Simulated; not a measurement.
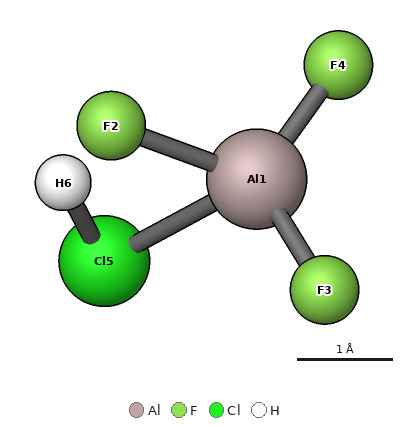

*The structure as given in the input (ball-and-stick view, seen at a tilt; atoms are numbered from 1 in the order of the input). Sticks mark near contacts.*

## AlHClF3: molecular dynamics (part 1 of 5)

The run: molecular dynamics of AlHClF3. Method and program: RHF/def2-SVP.

It belongs to a series of runs on one base structure; here: dynamics from the highest image of the converged band. Figures and captions count atoms from 1; the log counts them from 0 in places.

## The program's output
```
Engine: dft, x86_64-unknown-linux-gnu
Functional definition: HF
  exchange = exact_x
  correlation = 0
807 factors; integrals over basis functions are off by at most 3.7e-4 eV
mean field evaluation 1: about -27210.1919 eV, gradient 4.2e1 eV
mean field evaluation 2: about -27210.2270 eV, gradient 4.3e1 eV
mean field evaluation 4: about -27213.3441 eV, gradient 1.7e0 eV
mean field evaluation 8: about -27213.3635 eV, gradient 1.0e-1 eV
mean field -27213.36354301 eV, -1000.0726643255 hartree, gradient 3.1e-5 eV, S^2 0.000000; 0 other end points of the search recorded, 0 dependent functions left out
the calculation of the forces begins
reference -27213.36354301 eV, -1000.0726643255 hartree; 29, 29 occupied and 54, 54 virtual orbitals, 807 factors
md step     0: t =     0.00 fs  T =   300.0 K  F+E_penalty+E_count = -27213.36354301 eV  E_kin = 0.155112 eV  conserved = -27213.20843102 eV  (35 SCF iters)
these checks for a lower state are left out or cut short: starts, cluster_reference, orbital_swaps, neighbouring_geometries, increment
807 factors; integrals over basis functions are off by at most 3.7e-4 eV
mean field evaluation 16: about -27213.3627 eV, gradient 3.9e-4 eV
mean field -27213.36267081 eV, -1000.0726322724 hartree, gradient 6.5e-5 eV, S^2 0.000000; 0 other end points of the search recorded, 0 dependent functions left out
the calculation of the forces begins
reference -27213.36267081 eV, -1000.0726322724 hartree; 29, 29 occupied and 54, 54 virtual orbitals, 807 factors
md step     1: t =     0.50 fs  T =   298.3 K  F+E_penalty+E_count = -27213.36267081 eV  E_kin = 0.154244 eV  conserved = -27213.20842719 eV  (34 SCF iters)
[... from here on the SCF iterations and repeated set-up lines of each step are left out, up to the last step ...]
md step     2: t =     1.00 fs  T =   293.4 K  F+E_penalty+E_count = -27213.36010807 eV  E_kin = 0.151690 eV  conserved = -27213.20841818 eV  (34 SCF iters)
md step     3: t =     1.50 fs  T =   285.5 K  F+E_penalty+E_count = -27213.35599424 eV  E_kin = 0.147590 eV  conserved = -27213.20840462 eV  (33 SCF iters)
md step     4: t =     2.00 fs  T =   274.9 K  F+E_penalty+E_count = -27213.35054163 eV  E_kin = 0.142154 eV  conserved = -27213.20838744 eV  (33 SCF iters)
md step     5: t =     2.50 fs  T =   262.4 K  F+E_penalty+E_count = -27213.34402032 eV  E_kin = 0.135652 eV  conserved = -27213.20836787 eV  (33 SCF iters)
md step     6: t =     3.00 fs  T =   248.3 K  F+E_penalty+E_count = -27213.33673899 eV  E_kin = 0.128392 eV  conserved = -27213.20834724 eV  (34 SCF iters)
md step     7: t =     3.50 fs  T =   233.4 K  F+E_penalty+E_count = -27213.32902329 eV  E_kin = 0.120696 eV  conserved = -27213.20832698 eV  (27 SCF iters)
md step     8: t =     4.00 fs  T =   218.3 K  F+E_penalty+E_count = -27213.32119353 eV  E_kin = 0.112885 eV  conserved = -27213.20830850 eV  (27 SCF iters)
md step     9: t =     4.50 fs  T =   203.6 K  F+E_penalty+E_count = -27213.31354303 eV  E_kin = 0.105250 eV  conserved = -27213.20829280 eV  (27 SCF iters)
md step    10: t =     5.00 fs  T =   189.6 K  F+E_penalty+E_count = -27213.30632013 eV  E_kin = 0.098039 eV  conserved = -27213.20828084 eV  (27 SCF iters)
md step    11: t =     5.50 fs  T =   176.9 K  F+E_penalty+E_count = -27213.29971382 eV  E_kin = 0.091441 eV  conserved = -27213.20827317 eV  (26 SCF iters)
md step    12: t =     6.00 fs  T =   165.5 K  F+E_penalty+E_count = -27213.29384523 eV  E_kin = 0.085575 eV  conserved = -27213.20826992 eV  (26 SCF iters)
md step    13: t =     6.50 fs  T =   155.7 K  F+E_penalty+E_count = -27213.28876558 eV  E_kin = 0.080495 eV  conserved = -27213.20827085 eV  (26 SCF iters)
md step    14: t =     7.00 fs  T =   147.3 K  F+E_penalty+E_count = -27213.28446026 eV  E_kin = 0.076185 eV  conserved = -27213.20827526 eV  (26 SCF iters)
md step    15: t =     7.50 fs  T =   140.4 K  F+E_penalty+E_count = -27213.28085938 eV  E_kin = 0.072577 eV  conserved = -27213.20828222 eV  (26 SCF iters)
md step    16: t =     8.00 fs  T =   134.5 K  F+E_penalty+E_count = -27213.27785291 eV  E_kin = 0.069562 eV  conserved = -27213.20829052 eV  (34 SCF iters)
md step    17: t =     8.50 fs  T =   129.6 K  F+E_penalty+E_count = -27213.27530945 eV  E_kin = 0.067011 eV  conserved = -27213.20829890 eV  (34 SCF iters)
md step    18: t =     9.00 fs  T =   125.3 K  F+E_penalty+E_count = -27213.27309625 eV  E_kin = 0.064790 eV  conserved = -27213.20830603 eV  (34 SCF iters)
md step    19: t =     9.50 fs  T =   121.4 K  F+E_penalty+E_count = -27213.27109914 eV  E_kin = 0.062788 eV  conserved = -27213.20831098 eV  (34 SCF iters)
md step    20: t =    10.00 fs  T =   117.8 K  F+E_penalty+E_count = -27213.26923901 eV  E_kin = 0.060926 eV  conserved = -27213.20831291 eV  (34 SCF iters)
md step    21: t =    10.50 fs  T =   114.4 K  F+E_penalty+E_count = -27213.26748463 eV  E_kin = 0.059173 eV  conserved = -27213.20831136 eV  (34 SCF iters)
md step    22: t =    11.00 fs  T =   111.3 K  F+E_penalty+E_count = -27213.26585994 eV  E_kin = 0.057554 eV  conserved = -27213.20830623 eV  (36 SCF iters)
md step    23: t =    11.50 fs  T =   108.6 K  F+E_penalty+E_count = -27213.26444545 eV  E_kin = 0.056148 eV  conserved = -27213.20829778 eV  (34 SCF iters)
md step    24: t =    12.00 fs  T =   106.5 K  F+E_penalty+E_count = -27213.26337407 eV  E_kin = 0.055088 eV  conserved = -27213.20828656 eV  (34 SCF iters)
md step    25: t =    12.50 fs  T =   105.5 K  F+E_penalty+E_count = -27213.26282238 eV  E_kin = 0.054549 eV  conserved = -27213.20827334 eV  (34 SCF iters)
md step    26: t =    13.00 fs  T =   105.9 K  F+E_penalty+E_count = -27213.26299867 eV  E_kin = 0.054740 eV  conserved = -27213.20825890 eV  (34 SCF iters)
md step    27: t =    13.50 fs  T =   108.1 K  F+E_penalty+E_count = -27213.26412983 eV  E_kin = 0.055886 eV  conserved = -27213.20824416 eV  (34 SCF iters)
md step    28: t =    14.00 fs  T =   112.6 K  F+E_penalty+E_count = -27213.26644844 eV  E_kin = 0.058219 eV  conserved = -27213.20822973 eV  (34 SCF iters)
md step    29: t =    14.50 fs  T =   119.8 K  F+E_penalty+E_count = -27213.27018270 eV  E_kin = 0.061967 eV  conserved = -27213.20821605 eV  (33 SCF iters)
md step    30: t =    15.00 fs  T =   130.3 K  F+E_penalty+E_count = -27213.27554997 eV  E_kin = 0.067347 eV  conserved = -27213.20820323 eV  (33 SCF iters)
md step    31: t =    15.50 fs  T =   144.2 K  F+E_penalty+E_count = -27213.28275518 eV  E_kin = 0.074564 eV  conserved = -27213.20819124 eV  (33 SCF iters)
md step    32: t =    16.00 fs  T =   162.1 K  F+E_penalty+E_count = -27213.29199309 eV  E_kin = 0.083813 eV  conserved = -27213.20817991 eV  (33 SCF iters)
md step    33: t =    16.50 fs  T =   184.3 K  F+E_penalty+E_count = -27213.30345262 eV  E_kin = 0.095283 eV  conserved = -27213.20816955 eV  (33 SCF iters)
md step    34: t =    17.00 fs  T =   211.1 K  F+E_penalty+E_count = -27213.31731683 eV  E_kin = 0.109155 eV  conserved = -27213.20816160 eV  (33 SCF iters)
md step    35: t =    17.50 fs  T =   242.9 K  F+E_penalty+E_count = -27213.33374701 eV  E_kin = 0.125587 eV  conserved = -27213.20815976 eV  (34 SCF iters)
md step    36: t =    18.00 fs  T =   279.8 K  F+E_penalty+E_count = -27213.35283290 eV  E_kin = 0.144659 eV  conserved = -27213.20817372 eV  (33 SCF iters)
md step    37: t =    18.50 fs  T =   321.5 K  F+E_penalty+E_count = -27213.37447092 eV  E_kin = 0.166250 eV  conserved = -27213.20822058 eV  (32 SCF iters)
md step    38: t =    19.00 fs  T =   367.1 K  F+E_penalty+E_count = -27213.39813090 eV  E_kin = 0.189801 eV  conserved = -27213.20832977 eV  (32 SCF iters)
md step    39: t =    19.50 fs  T =   413.7 K  F+E_penalty+E_count = -27213.42246200 eV  E_kin = 0.213918 eV  conserved = -27213.20854354 eV  (32 SCF iters)
md step    40: t =    20.00 fs  T =   456.1 K  F+E_penalty+E_count = -27213.44474735 eV  E_kin = 0.235842 eV  conserved = -27213.20890536 eV  (32 SCF iters)
md step    41: t =    20.50 fs  T =   485.4 K  F+E_penalty+E_count = -27213.46040582 eV  E_kin = 0.250985 eV  conserved = -27213.20942058 eV  (32 SCF iters)
md step    42: t =    21.00 fs  T =   489.7 K  F+E_penalty+E_count = -27213.46315644 eV  E_kin = 0.253184 eV  conserved = -27213.20997219 eV  (32 SCF iters)
md step    43: t =    21.50 fs  T =   458.0 K  F+E_penalty+E_count = -27213.44702808 eV  E_kin = 0.236797 eV  conserved = -27213.21023131 eV  (32 SCF iters)
md step    44: t =    22.00 fs  T =   389.8 K  F+E_penalty+E_count = -27213.41127094 eV  E_kin = 0.201541 eV  conserved = -27213.20973042 eV  (35 SCF iters)
md step    45: t =    22.50 fs  T =   306.1 K  F+E_penalty+E_count = -27213.36660655 eV  E_kin = 0.158274 eV  conserved = -27213.20833296 eV  (33 SCF iters)
md step    46: t =    23.00 fs  T =   249.6 K  F+E_penalty+E_count = -27213.33590772 eV  E_kin = 0.129071 eV  conserved = -27213.20683649 eV  (33 SCF iters)
md step    47: t =    23.50 fs  T =   261.5 K  F+E_penalty+E_count = -27213.34178319 eV  E_kin = 0.135182 eV  conserved = -27213.20660152 eV  (33 SCF iters)
md step    48: t =    24.00 fs  T =   347.1 K  F+E_penalty+E_count = -27213.38748656 eV  E_kin = 0.179480 eV  conserved = -27213.20800615 eV  (33 SCF iters)
md step    49: t =    24.50 fs  T =   468.2 K  F+E_penalty+E_count = -27213.45195935 eV  E_kin = 0.242054 eV  conserved = -27213.20990534 eV  (33 SCF iters)
md step    50: t =    25.00 fs  T =   570.3 K  F+E_penalty+E_count = -27213.50590267 eV  E_kin = 0.294886 eV  conserved = -27213.21101624 eV  (32 SCF iters)
md step    51: t =    25.50 fs  T =   618.0 K  F+E_penalty+E_count = -27213.53057891 eV  E_kin = 0.319540 eV  conserved = -27213.21103912 eV  (33 SCF iters)
md step    52: t =    26.00 fs  T =   605.3 K  F+E_penalty+E_count = -27213.52337604 eV  E_kin = 0.312988 eV  conserved = -27213.21038765 eV  (33 SCF iters)
md step    53: t =    26.50 fs  T =   547.5 K  F+E_penalty+E_count = -27213.49260083 eV  E_kin = 0.283061 eV  conserved = -27213.20953957 eV  (34 SCF iters)
md step    54: t =    27.00 fs  T =   467.5 K  F+E_penalty+E_count = -27213.45047585 eV  E_kin = 0.241713 eV  conserved = -27213.20876253 eV  (34 SCF iters)
md step    55: t =    27.50 fs  T =   388.1 K  F+E_penalty+E_count = -27213.40880526 eV  E_kin = 0.200662 eV  conserved = -27213.20814353 eV  (34 SCF iters)
md step    56: t =    28.00 fs  T =   328.1 K  F+E_penalty+E_count = -27213.37730165 eV  E_kin = 0.169615 eV  conserved = -27213.20768650 eV  (34 SCF iters)
md step    57: t =    28.50 fs  T =   301.5 K  F+E_penalty+E_count = -27213.36326067 eV  E_kin = 0.155877 eV  conserved = -27213.20738328 eV  (34 SCF iters)
md step    58: t =    29.00 fs  T =   317.7 K  F+E_penalty+E_count = -27213.37152458 eV  E_kin = 0.164272 eV  conserved = -27213.20725253 eV  (34 SCF iters)
md step    59: t =    29.50 fs  T =   380.5 K  F+E_penalty+E_count = -27213.40412099 eV  E_kin = 0.196758 eV  conserved = -27213.20736312 eV  (34 SCF iters)
md step    60: t =    30.00 fs  T =   486.2 K  F+E_penalty+E_count = -27213.45922415 eV  E_kin = 0.251377 eV  conserved = -27213.20784667 eV  (34 SCF iters)
md step    61: t =    30.50 fs  T =   619.8 K  F+E_penalty+E_count = -27213.52931378 eV  E_kin = 0.320439 eV  conserved = -27213.20887440 eV  (34 SCF iters)
md step    62: t =    31.00 fs  T =   751.4 K  F+E_penalty+E_count = -27213.59903136 eV  E_kin = 0.388504 eV  conserved = -27213.21052732 eV  (32 SCF iters)
md step    63: t =    31.50 fs  T =   836.4 K  F+E_penalty+E_count = -27213.64491300 eV  E_kin = 0.432458 eV  conserved = -27213.21245498 eV  (31 SCF iters)
md step    64: t =    32.00 fs  T =   829.1 K  F+E_penalty+E_count = -27213.64208624 eV  E_kin = 0.428674 eV  conserved = -27213.21341252 eV  (32 SCF iters)
md step    65: t =    32.50 fs  T =   719.4 K  F+E_penalty+E_count = -27213.58351814 eV  E_kin = 0.371937 eV  conserved = -27213.21158131 eV  (31 SCF iters)
md step    66: t =    33.00 fs  T =   574.4 K  F+E_penalty+E_count = -27213.50408055 eV  E_kin = 0.296996 eV  conserved = -27213.20708447 eV  (35 SCF iters)
md step    67: t =    33.50 fs  T =   520.1 K  F+E_penalty+E_count = -27213.47314958 eV  E_kin = 0.268929 eV  conserved = -27213.20422100 eV  (33 SCF iters)
md step    68: t =    34.00 fs  T =   629.7 K  F+E_penalty+E_count = -27213.53221256 eV  E_kin = 0.325561 eV  conserved = -27213.20665197 eV  (33 SCF iters)
md step    69: t =    34.50 fs  T =   840.3 K  F+E_penalty+E_count = -27213.64592034 eV  E_kin = 0.434492 eV  conserved = -27213.21142799 eV  (31 SCF iters)
md step    70: t =    35.00 fs  T =  1020.9 K  F+E_penalty+E_count = -27213.74165302 eV  E_kin = 0.527828 eV  conserved = -27213.21382461 eV  (33 SCF iters)
md step    71: t =    35.50 fs  T =  1090.7 K  F+E_penalty+E_count = -27213.77707209 eV  E_kin = 0.563926 eV  conserved = -27213.21314584 eV  (32 SCF iters)
md step    72: t =    36.00 fs  T =  1053.2 K  F+E_penalty+E_count = -27213.75567318 eV  E_kin = 0.544539 eV  conserved = -27213.21113447 eV  (33 SCF iters)
md step    73: t =    36.50 fs  T =   957.6 K  F+E_penalty+E_count = -27213.70429511 eV  E_kin = 0.495102 eV  conserved = -27213.20919291 eV  (34 SCF iters)
md step    74: t =    37.00 fs  T =   858.3 K  F+E_penalty+E_count = -27213.65160063 eV  E_kin = 0.443781 eV  conserved = -27213.20781962 eV  (34 SCF iters)
md step    75: t =    37.50 fs  T =   796.7 K  F+E_penalty+E_count = -27213.61894435 eV  E_kin = 0.411907 eV  conserved = -27213.20703766 eV  (34 SCF iters)
md step    76: t =    38.00 fs  T =   797.0 K  F+E_penalty+E_count = -27213.61885104 eV  E_kin = 0.412077 eV  conserved = -27213.20677447 eV  (34 SCF iters)
md step    77: t =    38.50 fs  T =   867.5 K  F+E_penalty+E_count = -27213.65554514 eV  E_kin = 0.448513 eV  conserved = -27213.20703250 eV  (34 SCF iters)
md step    78: t =    39.00 fs  T =   999.6 K  F+E_penalty+E_count = -27213.72477611 eV  E_kin = 0.516846 eV  conserved = -27213.20792966 eV  (34 SCF iters)
md step    79: t =    39.50 fs  T =  1165.6 K  F+E_penalty+E_count = -27213.81228791 eV  E_kin = 0.602658 eV  conserved = -27213.20963016 eV  (34 SCF iters)
md step    80: t =    40.00 fs  T =  1315.4 K  F+E_penalty+E_count = -27213.89217611 eV  E_kin = 0.680105 eV  conserved = -27213.21207080 eV  (32 SCF iters)
md step    81: t =    40.50 fs  T =  1383.2 K  F+E_penalty+E_count = -27213.92955781 eV  E_kin = 0.715191 eV  conserved = -27213.21436632 eV  (31 SCF iters)
md step    82: t =    41.00 fs  T =  1318.4 K  F+E_penalty+E_count = -27213.89599421 eV  E_kin = 0.681660 eV  conserved = -27213.21433450 eV  (32 SCF iters)
md step    83: t =    41.50 fs  T =  1144.0 K  F+E_penalty+E_count = -27213.80158728 eV  E_kin = 0.591495 eV  conserved = -27213.21009241 eV  (32 SCF iters)
md step    84: t =    42.00 fs  T =   989.7 K  F+E_penalty+E_count = -27213.71622743 eV  E_kin = 0.511702 eV  conserved = -27213.20452558 eV  (33 SCF iters)
md step    85: t =    42.50 fs  T =  1001.0 K  F+E_penalty+E_count = -27213.72197956 eV  E_kin = 0.517548 eV  conserved = -27213.20443118 eV  (33 SCF iters)
md step    86: t =    43.00 fs  T =  1179.9 K  F+E_penalty+E_count = -27213.82009507 eV  E_kin = 0.610081 eV  conserved = -27213.21001392 eV  (33 SCF iters)
md step    87: t =    43.50 fs  T =  1380.9 K  F+E_penalty+E_count = -27213.92845307 eV  E_kin = 0.713957 eV  conserved = -27213.21449622 eV  (32 SCF iters)
md step    88: t =    44.00 fs  T =  1468.9 K  F+E_penalty+E_count = -27213.97416448 eV  E_kin = 0.759471 eV  conserved = -27213.21469351 eV  (35 SCF iters)
md step    89: t =    44.50 fs  T =  1417.3 K  F+E_penalty+E_count = -27213.94518095 eV  E_kin = 0.732812 eV  conserved = -27213.21236940 eV  (31 SCF iters)
md step    90: t =    45.00 fs  T =  1278.7 K  F+E_penalty+E_count = -27213.87092097 eV  E_kin = 0.661160 eV  conserved = -27213.20976058 eV  (32 SCF iters)
md step    91: t =    45.50 fs  T =  1124.8 K  F+E_penalty+E_count = -27213.78939974 eV  E_kin = 0.581560 eV  conserved = -27213.20783974 eV  (31 SCF iters)
md step    92: t =    46.00 fs  T =  1012.7 K  F+E_penalty+E_count = -27213.73034948 eV  E_kin = 0.523595 eV  conserved = -27213.20675425 eV  (33 SCF iters)
md step    93: t =    46.50 fs  T =   976.1 K  F+E_penalty+E_count = -27213.71113550 eV  E_kin = 0.504701 eV  conserved = -27213.20643444 eV  (33 SCF iters)
md step    94: t =    47.00 fs  T =  1025.1 K  F+E_penalty+E_count = -27213.73689699 eV  E_kin = 0.530012 eV  conserved = -27213.20688478 eV  (33 SCF iters)
md step    95: t =    47.50 fs  T =  1145.1 K  F+E_penalty+E_count = -27213.80028508 eV  E_kin = 0.592045 eV  conserved = -27213.20824041 eV  (33 SCF iters)
md step    96: t =    48.00 fs  T =  1294.4 K  F+E_penalty+E_count = -27213.87987962 eV  E_kin = 0.669260 eV  conserved = -27213.21061926 eV  (32 SCF iters)
md step    97: t =    48.50 fs  T =  1404.5 K  F+E_penalty+E_count = -27213.93980981 eV  E_kin = 0.726176 eV  conserved = -27213.21363378 eV  (32 SCF iters)
md step    98: t =    49.00 fs  T =  1397.6 K  F+E_penalty+E_count = -27213.93814723 eV  E_kin = 0.722595 eV  conserved = -27213.21555253 eV  (32 SCF iters)
md step    99: t =    49.50 fs  T =  1240.8 K  F+E_penalty+E_count = -27213.85491917 eV  E_kin = 0.641533 eV  conserved = -27213.21338626 eV  (32 SCF iters)
md step   100: t =    50.00 fs  T =  1017.3 K  F+E_penalty+E_count = -27213.73282624 eV  E_kin = 0.525985 eV  conserved = -27213.20684172 eV  (32 SCF iters)
md step   101: t =    50.50 fs  T =   907.1 K  F+E_penalty+E_count = -27213.67180695 eV  E_kin = 0.469001 eV  conserved = -27213.20280631 eV  (33 SCF iters)
md step   102: t =    51.00 fs  T =  1010.5 K  F+E_penalty+E_count = -27213.72944006 eV  E_kin = 0.522476 eV  conserved = -27213.20696407 eV  (33 SCF iters)
md step   103: t =    51.50 fs  T =  1223.5 K  F+E_penalty+E_count = -27213.84621225 eV  E_kin = 0.632591 eV  conserved = -27213.21362080 eV  (32 SCF iters)
md step   104: t =    52.00 fs  T =  1363.5 K  F+E_penalty+E_count = -27213.92078850 eV  E_kin = 0.704967 eV  conserved = -27213.21582114 eV  (32 SCF iters)
md step   105: t =    52.50 fs  T =  1347.4 K  F+E_penalty+E_count = -27213.91049748 eV  E_kin = 0.696665 eV  conserved = -27213.21383275 eV  (32 SCF iters)
md step   106: t =    53.00 fs  T =  1211.5 K  F+E_penalty+E_count = -27213.83705941 eV  E_kin = 0.626393 eV  conserved = -27213.21066659 eV  (32 SCF iters)
md step   107: t =    53.50 fs  T =  1039.2 K  F+E_penalty+E_count = -27213.74538891 eV  E_kin = 0.537286 eV  conserved = -27213.20810261 eV  (32 SCF iters)
md step   108: t =    54.00 fs  T =   905.4 K  F+E_penalty+E_count = -27213.67470773 eV  E_kin = 0.468118 eV  conserved = -27213.20658971 eV  (33 SCF iters)
md step   109: t =    54.50 fs  T =   856.9 K  F+E_penalty+E_count = -27213.64911535 eV  E_kin = 0.443028 eV  conserved = -27213.20608699 eV  (33 SCF iters)
md step   110: t =    55.00 fs  T =   909.4 K  F+E_penalty+E_count = -27213.67675474 eV  E_kin = 0.470200 eV  conserved = -27213.20655497 eV  (36 SCF iters)
md step   111: t =    55.50 fs  T =  1048.1 K  F+E_penalty+E_count = -27213.74999124 eV  E_kin = 0.541904 eV  conserved = -27213.20808720 eV  (33 SCF iters)
md step   112: t =    56.00 fs  T =  1225.6 K  F+E_penalty+E_count = -27213.84444099 eV  E_kin = 0.633680 eV  conserved = -27213.21076108 eV  (33 SCF iters)
md step   113: t =    56.50 fs  T =  1364.1 K  F+E_penalty+E_count = -27213.91935906 eV  E_kin = 0.705271 eV  conserved = -27213.21408812 eV  (32 SCF iters)
md step   114: t =    57.00 fs  T =  1376.7 K  F+E_penalty+E_count = -27213.92787108 eV  E_kin = 0.711792 eV  conserved = -27213.21607902 eV  (32 SCF iters)
md step   115: t =    57.50 fs  T =  1229.2 K  F+E_penalty+E_count = -27213.84899392 eV  E_kin = 0.635540 eV  conserved = -27213.21345402 eV  (31 SCF iters)
md step   116: t =    58.00 fs  T =  1016.4 K  F+E_penalty+E_count = -27213.73184940 eV  E_kin = 0.525539 eV  conserved = -27213.20631017 eV  (32 SCF iters)
md step   117: t =    58.50 fs  T =   930.5 K  F+E_penalty+E_count = -27213.68374928 eV  E_kin = 0.481124 eV  conserved = -27213.20262532 eV  (33 SCF iters)
md step   118: t =    59.00 fs  T =  1061.9 K  F+E_penalty+E_count = -27213.75676178 eV  E_kin = 0.549030 eV  conserved = -27213.20773197 eV  (32 SCF iters)
md step   119: t =    59.50 fs  T =  1283.5 K  F+E_penalty+E_count = -27213.87816041 eV  E_kin = 0.663637 eV  conserved = -27213.21452308 eV  (32 SCF iters)
```

The run behind this (6 atoms in its input) needed 2.6 min (wall time) on one thread of Intel Xeon 6975P-C (Granite Rapids), with a peak memory of 0.17 GiB. The command was `dft run input.yaml --threads 1 --pin off --max-ram 2048MiB --backend cpu --events-out ev --progress --plain --runs-dir out`. The host was shared, so the time is rough. The program was a development build.
